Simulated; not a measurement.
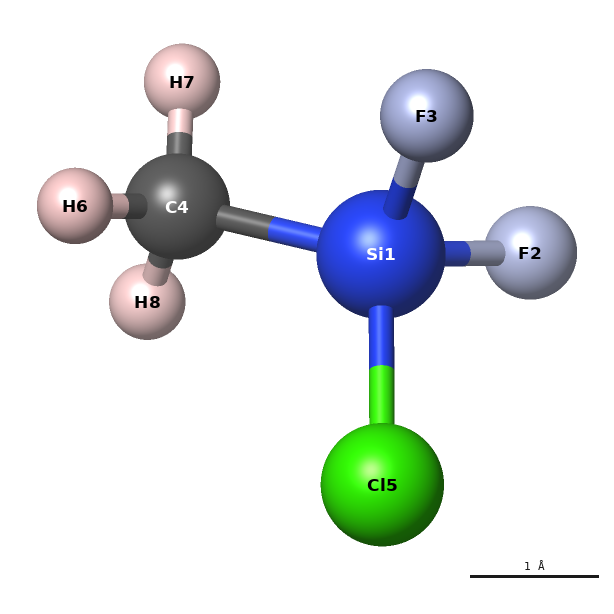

Numbered structure. The computed structure is the end point of a PBE0-D4/def2-TZVP optimisation.

Give the bond lengths.

```
   bond  length (Å)
 Si1–F2       1.582
 Si1–F3       1.582
 Si1–C4       1.832
Si1–Cl5       2.029
  C4–H6       1.092
  C4–H7       1.092
  C4–H8       1.092
```

Run time: the PBE0-D4/def2-TZVP relaxation behind this (8 atoms in its input) needed 8 s of wall time on one NVIDIA H100 GPU, with 5 threads of AMD EPYC 7R13. The host and GPU were shared, and the program was a development build.
